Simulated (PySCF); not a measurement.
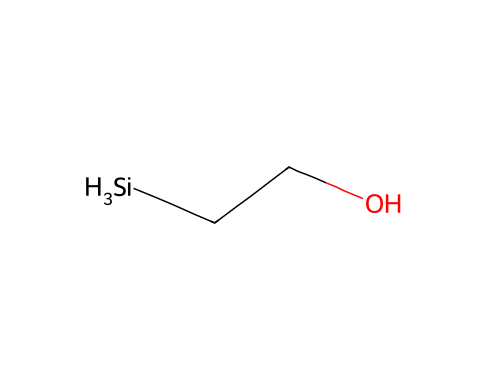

The geometry was computed by an optimisation with PBE0-D3(BJ)/def2-SVP. No frequency run is at hand to confirm it as a minimum. Method: PBE0/6-31+G*, gas phase (PySCF 2.14.0). Excitations: vertical, linear response.

Computed properties:

The species is C₂H₈OSi (`OCC[SiH3]`).
- dipole moment: 2.14 D
- HOMO energy (Kohn–Sham orbital): −8.02 eV
- LUMO energy (Kohn–Sham orbital): −0.03 eV
- HOMO–LUMO gap: 7.99 eV
- mean static polarisability: 53.8 bohr³
- lowest vertical singlet excitation: 6.73 eV
- its oscillator strength: 0.006
- brightest of the 10 lowest singlets: 8.38 eV
- its oscillator strength: 0.08

The TDDFT PBE0/6-31+G* run behind this (12 atoms in its input) took 6.8 s (wall time) on one thread (processor not recorded).
